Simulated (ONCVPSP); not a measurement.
# Pseudopotential generation for P: ONCV, PBEsol

Do these settings give a usable potential? It is generated, then checked for transferability, scattering, ghosts and hardness.

The numbers are computed with ONCVPSP 4.0.1.1 (patched build) (PBEsol, scalar-relativistic, spin-unpolarised reference atom).

## Step 1: Settings

The settings as typed:

```json
{
 "element": "phosphorus (P, Z = 15)",
 "type": "optimised norm-conserving Vanderbilt (ONCV)",
 "frozen core": "[Ne]",
 "valence charge": "5",
 "reference configuration": "3s2 3p3",
 "partial waves": "3s: rc 1.55 bohr, ncon 4, nbas 7, qcut 5.1 1/bohr, 3 projectors, debl 1.3 Ha; 3p: rc 1.45 bohr, ncon 5, nbas 8, qcut 5.9 1/bohr, 2 projectors, debl 3.6 Ha; d scattering state at 0.31 Ha: rc 1.30 bohr, ncon 4, nbas 8, qcut 8.4 1/bohr, 2 projectors, debl 3.4 Ha",
 "local potential": "polynomial inside 1.15 bohr (lpopt 5, dvloc0 6 Ha)",
 "core correction": "not asked for"
}
```

The nodes and maxima of the atom's own shells, from an earlier all-electron run, set the scale for the radii.

All-electron outer shells of the reference configuration (PBEsol, scalar-relativistic, ld1.x):

```csv
shell,level (eV),outermost node (bohr),outermost maximum (bohr)
2s,-173.57,0.14,0.42
2p,-124.33,–,0.36
3s,-13.92,0.66,1.58
3p,-5.48,0.64,1.83
```

## Step 2: Generating the potential

P.dat

```
# ATOM AND REFERENCE CONFIGURATION
# atsym  z   nc   nv     iexc    psfile
  P 15.00    3    2  -116133      upf
#
#   n    l    f
    1    0    2.00
    2    0    2.00
    2    1    6.00
    3    0    2.00
    3    1    3.00
#
# PSEUDOPOTENTIAL AND OPTIMIZATION
# lmax
    2
#
#   l,   rc,      ep,       ncon, nbas, qcut
    0    1.55    0.00    4    7    5.10
    1    1.45    0.00    5    8    5.90
    2    1.30    0.31    4    8    8.40
#
# LOCAL POTENTIAL
# lloc, lpopt,  rc(5),   dvloc0
    4    5    1.15    6.00
#
# VANDERBILT-KLEINMAN-BYLANDER PROJECTORs
# l, nproj, debl
    0    3    1.30
    1    2    3.60
    2    2    3.40
#
# MODEL CORE CHARGE
# icmod, fcfact, rcfact
    0    0.00    0.00
#
# LOG DERIVATIVE ANALYSIS
# epsh1, epsh2, depsh
   -2.00    5.00    0.02
#
# OUTPUT GRID
# rlmax, drl
    6.00    0.01
#
# TEST CONFIGURATIONS
# ncnf
    4
# nvcnf
#   n    l    f
    2
    3    0    2.00
    3    1    2.00
#
    2
    3    0    2.00
    3    1    1.00
#
    2
    3    0    2.00
    3    1    0.00
#
    2
    3    0    2.00
    3    1    2.50
#
```

Command:

```sh
oncvpsp.x < P.dat > P.out
```

What the program wrote to P.out (without the consistency checks and plot data):

```text
ONCVPSP  (Optimized Norm-Conservinng Vanderbilt PSeudopotential)
scalar-relativistic version 4.0.1.1, modified

#   n    l    f        energy (Ha)
    1    0    2.00    -7.6448628E+01
    2    0    2.00    -6.3785399E+00
    2    1    6.00    -4.5690766E+00
    3    0    2.00    -5.1144803E-01
    3    1    3.00    -2.0137692E-01

Reference configufation results
  iterations    25
  all-electron total energy (Ha)   -3.41313405D+02

Begin loop to  construct optimized pseudo wave functions
and semi-local pseudopoentials for all angular momenta

   Wellstate for l =  0  n =  4
     eigenvalue =   0.7886
     asymptotic potential =   1.2886
     half-point radius =  3.3117

   Wellstate for l =  0  n =  5
     eigenvalue =   2.0886
     asymptotic potential =   2.5886
     half-point radius =  3.6532

Calculating optimized projector #   1

 for l=   0

    Fraction of norm inside rc  0.350909
    Optimizing pswf for qcut=   5.09 a_B^-1,  ecut=  12.98 Ha
    Residual kinetic energy error=  1.42D-04 Ha

    Energy error per electron        Cutoff
         Ha          eV             Ha
         0.01000     0.27211        7.36
         0.00100     0.02721       10.55
         0.00010     0.00272       14.14
         0.00001     0.00027       36.84

Calculating optimized projector #   2

 for l=   0

    Fraction of norm inside rc  0.169342
    Optimizing pswf for qcut=   5.09 a_B^-1,  ecut=  12.98 Ha
    Residual kinetic energy error=  4.20D-04 Ha

    Energy error per electron        Cutoff
         Ha          eV             Ha
         0.01000     0.27211        7.78
         0.00100     0.02721       11.18
         0.00010     0.00272       54.27
         0.00001     0.00027       71.86

Calculating optimized projector #   3

 for l=   0

    Fraction of norm inside rc  0.098709
    Optimizing pswf for qcut=   5.09 a_B^-1,  ecut=  12.98 Ha
    Residual kinetic energy error=  6.34D-04 Ha

    Energy error per electron        Cutoff
         Ha          eV             Ha
         0.01000     0.27211        8.96
         0.00100     0.02721       12.27
         0.00010     0.00272       65.98
         0.00001     0.00027       98.70

   Wellstate for l =  1  n =  5
     eigenvalue =   3.3986
     asymptotic potential =   3.8986
     half-point radius =  3.0262

Calculating optimized projector #   1

 for l=   1

    Fraction of norm inside rc  0.172324
    Optimizing pswf for qcut=   5.90 a_B^-1,  ecut=  17.41 Ha
    Residual kinetic energy error=  1.27D-03 Ha

    Energy error per electron        Cutoff
         Ha          eV             Ha
         0.01000     0.27211        3.12
         0.00100     0.02721       20.63
         0.00010     0.00272       81.95
         0.00001     0.00027       95.73

Calculating optimized projector #   2

 for l=   1

    Fraction of norm inside rc  0.112716
    Optimizing pswf for qcut=   5.90 a_B^-1,  ecut=  17.41 Ha
    Residual kinetic energy error=  6.29D-02 Ha

    Energy error per electron        Cutoff
         Ha          eV             Ha
         0.01000     0.27211       84.27
         0.00100     0.02721      116.22
         0.00010     0.00272      130.27
         0.00001     0.00027      144.65

   Wellstate for l =  2  n =  3
     eigenvalue =   0.3100
     asymptotic potential =   0.8100
     half-point radius =  4.0912

   Wellstate for l =  2  n =  5
     eigenvalue =   3.7100
     asymptotic potential =   4.2100
     half-point radius =  2.9897

Calculating optimized projector #   1

 for l=   2

    Fraction of norm inside rc  0.091666
    Optimizing pswf for qcut=   8.40 a_B^-1,  ecut=  35.28 Ha
    Residual kinetic energy error=  4.02D-05 Ha

    Energy error per electron        Cutoff
         Ha          eV             Ha
         0.01000     0.27211       14.57
         0.00100     0.02721       24.57
         0.00010     0.00272       31.98
         0.00001     0.00027       80.63

Calculating optimized projector #   2

 for l=   2

    Fraction of norm inside rc  0.131508
    Optimizing pswf for qcut=   8.40 a_B^-1,  ecut=  35.28 Ha
    Residual kinetic energy error=  1.24D-03 Ha

    Energy error per electron        Cutoff
         Ha          eV             Ha
         0.01000     0.27211       27.24
         0.00100     0.02721       36.08
         0.00010     0.00272       79.00
         0.00001     0.00027      161.20

Construct Vanderbilt / Kleinmman-Bylander projectors

B matrix Hermiticity error, ll=   0
   1   2    7.1506E-05
   1   3   -1.3357E-04
   2   3    5.8458E-05

  Orthonormal projector coefficients -3.3134E+01  4.5393E+00  5.7483E-01

B matrix Hermiticity error, ll=   1
   1   2   -1.5880E-04

  Orthonormal projector coefficients  1.9685E+02  1.7557E+00

B matrix Hermiticity error, ll=   2
   1   2   -8.8282E-05

  Orthonormal projector coefficients -7.5444E+00 -2.0146E+00

Pseudoatom total energy   -6.390471

Diagnostic tests using Vanderbilt-Kleinman-Bylander pseudopotentials
  1 or more projectors used as specified by nproj input data

   l    rcore       rmatch      e in        delta e   norm test  slope test

   0   1.5539967   1.6011794  -0.5114480  -0.0000032   1.0000307   1.0001466
   0   1.5539967   1.6011794   0.7885520   0.0000037   1.0001409   1.0001409
   0   1.5539967   1.6011794   2.0885520   0.0000009   1.0002080   1.0002080

   1   1.4550312   1.4992091  -0.2013769   0.0000029   1.0000288   1.0000196
   1   1.4550312   1.4992091   3.3986231   0.0000013   1.0002330   1.0002330

   2   1.3064977   1.3461658   0.3100000   0.0000196   1.0000621   1.0000621
   2   1.3064977   1.3461658   3.7100000   0.0000000   1.0002199   1.0002199

 Testing for bound ghosts
   n   l    E NL Schr. Eq   E Basis Diag.   E Cutoff

       0                       -5.057146    107.90  WARNING - GHOST(-)
   1   0       -0.511451       -0.504005    107.90

   2   1       -0.201374       -0.159559    141.77

 Testing for highly-localized positive-energy ghosts
       l    <radius>/rc     E Basis Diag.   E Cutoff

       0        0.588330       47.462358    107.90  WARNING - GHOST(+)

       1        0.469521       36.189754    141.77  WARNING - GHOST(+)

       1        0.296797       73.127849    141.77  WARNING - GHOST(+)

       1        0.517559      265.697249    141.77  WARNING - GHOST(+)

Test configuration 0

   n   l     f        eae           eps        diff
   1   0  2.0000  -76.44862841
   2   0  2.0000   -6.37853986
   2   1  6.0000   -4.56907659
   3   0  2.0000   -0.51144803   -0.51145120   -3.17D-06
   3   1  3.0000   -0.20137692   -0.20137400    2.92D-06

    Total energies and differences
      AE_ref= -3.41313405D+02  AE_tst= -3.41313405D+02  dif=  0.00D+00
      PS_ref= -6.39047146D+00  PS_tst= -6.39047146D+00  dif=  8.88D-16
      PSP excitation error= -8.88D-16

Test configuration 1

   n   l     f        eae           eps        diff
   1   0  2.0000  -76.84685028
   2   0  2.0000   -6.76886262
   2   1  6.0000   -4.96014388
   3   0  2.0000   -0.85361955   -0.85343319    1.86D-04
   3   1  2.0000   -0.52112793   -0.52103472    9.32D-05

    Total energies and differences
      AE_ref= -3.41313405D+02  AE_tst= -3.40957002D+02  dif=  3.56D-01
      PS_ref= -6.39047146D+00  PS_tst= -6.03407571D+00  dif=  3.56D-01
      PSP excitation error=  7.60D-06

Test configuration 2

   n   l     f        eae           eps        diff
   1   0  2.0000  -77.33751556
   2   0  2.0000   -7.24264896
   2   1  6.0000   -5.43541786
   3   0  2.0000   -1.24568710   -1.24474430    9.43D-04
   3   1  1.0000   -0.89082118   -0.89017384    6.47D-04

    Total energies and differences
      AE_ref= -3.41313405D+02  AE_tst= -3.40254658D+02  dif=  1.06D+00
      PS_ref= -6.39047146D+00  PS_tst= -5.33200306D+00  dif=  1.06D+00
      PSP excitation error=  2.79D-04

Test configuration 3

   n   l     f        eae           eps        diff
   1   0  2.0000  -77.91121725
   2   0  2.0000   -7.78884826
   2   1  6.0000   -5.98397377
   3   0  2.0000   -1.67407012   -1.67114474    2.93D-03

    Total energies and differences
      AE_ref= -3.41313405D+02  AE_tst= -3.39162989D+02  dif=  2.15D+00
      PS_ref= -6.39047146D+00  PS_tst= -4.24163619D+00  dif=  2.15D+00
      PSP excitation error=  1.58D-03

Test configuration 4

   n   l     f        eae           eps        diff
   1   0  2.0000  -76.63526851
   2   0  2.0000   -6.56223506
   2   1  6.0000   -4.75305967
   3   0  2.0000   -0.67519762   -0.67514721    5.04D-05
   3   1  2.5000   -0.35402055   -0.35400141    1.91D-05

    Total energies and differences
      AE_ref= -3.41313405D+02  AE_tst= -3.41175224D+02  dif=  1.38D-01
      PS_ref= -6.39047146D+00  PS_tst= -6.25228556D+00  dif=  1.38D-01
      PSP excitation error= -4.47D-06
```

Wall time 5.1 s (1 thread of Neoverse-N1, shared host).

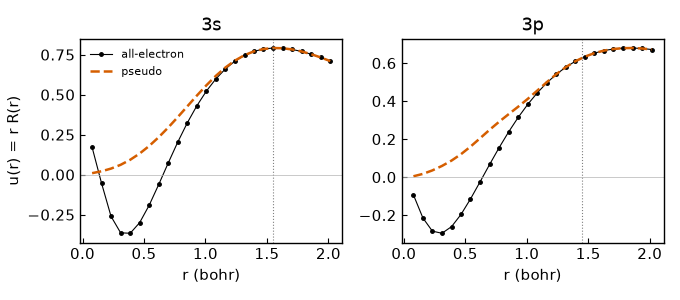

Bound waves of the atom and their pseudo partners (3s, 3p), with the matching radii dotted. The curves join 26 sampled radii.

## Step 3: Transferability, from the output's test configurations

Excitation and ionisation energies from 3s2 3p3, with the error of the potential.

```tsv
valence configuration	charge	ΔE all-electron (eV)	error AE − PS (meV)
3s2 3p2	+1	9.698	+0.2
3s2 3p1	+2	28.810	+7.6
3s2 3p0	+3	58.516	+43
3s2 3p2.5	+0.5	3.760	-0.1
```

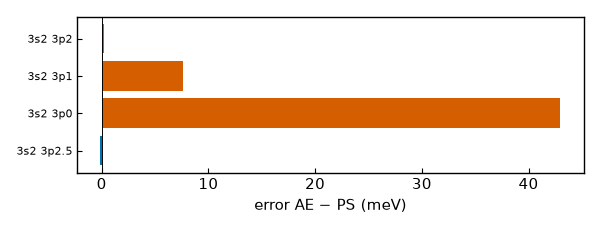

Error of the potential in each test configuration.

## Step 4: Does it scatter like the atom?

Taken from the files of the generation run. The phase is arctan(r·R′/R) of the radial function R, unwrapped, with energies in Ha. A pole is an energy at which the radial function vanishes at the test radius. The pseudo phase is shifted by a multiple of π to meet the all-electron one at the reference energy. Levels narrower than the energy grid can be missing from the poles. The last column is the largest difference on the grid between −0.5 and +0.5 Ha.

```tsv
channel	radius (bohr)	reference (Ha)	poles AE	poles PS	window around the reference with phases within 0.05 rad (Ha)	largest difference near zero (rad)
s	1.57	-0.51	2.37	2.37	the whole range	0.000
p	1.47	-0.20	3.56	3.56	the whole range	0.001
d	1.32	0.31	4.19	4.19	the whole range	0.000
```

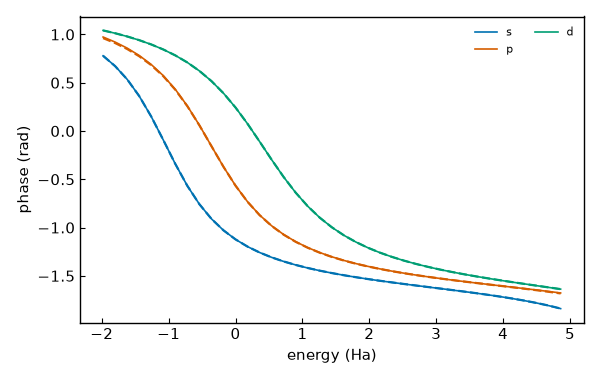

Phases by channel: all-electron solid, pseudo dashed.

## Step 5: Plane-wave cutoff and ghosts

Read off the output, the cutoffs (Ha) at which the residual kinetic energy of the hardest occupied pseudo-wave falls to 1 and 0.1 mHa per electron: 21 Ha and 82 Ha.

The program's own ghost test: GHOST(-) flagged for s at -137.6 eV; GHOST(+) flagged for s at 1291.5 eV, p at 984.8 eV, p at 1989.9 eV, p at 7230.0 eV.

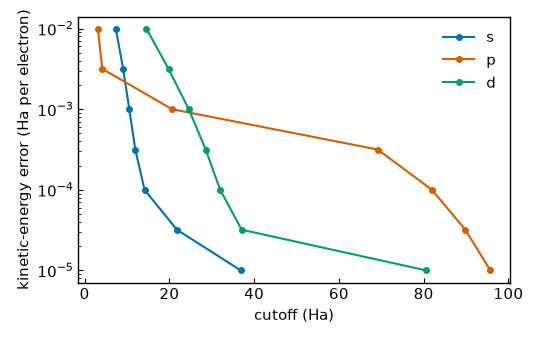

Convergence profile of the first projector's wave in each channel.

## Step 6: What came out

| quantity | value |
| --- | --- |
| cutoffs for 1 and 0.1 mHa per electron, occupied waves | 21 Ha and 82 Ha |
| bound ghosts | s at -137.61 eV |
| GHOST(+) flags | s at 1292 eV, p at 985 eV, p at 1990 eV (1 near or above the test basis's cutoff) |
| largest test error (AE − PS) | +43 meV, for 3s2 3p0 |
| largest phase difference near zero energy, channels read | 0.001 rad |

In words: A bound ghost (s) makes it unfit for use: electrons can fall into a state that the atom doesn't have. By total energies transferability is fair: the largest error is 43 meV on 58.5 eV, for 3s2 3p0. That test lies far up in energy; among those under 40 eV, nearer to bonding, the largest error is 7.6 meV. The potential is of middling hardness: the looser tolerance needs 21 Ha. The tighter tolerance needs 82 Ha, and converged work needs a cutoff nearer that. At the looser tolerance the 3p wave is the slowest; 3s needs 11 Ha. That counts occupied waves only; other projectors can need more. Near zero energy the phases of the channels with partial waves agree within 0.001 rad. The program also flags highly localised states, GHOST(+) (s, p). All of this concerns the isolated atom, not yet a solid.
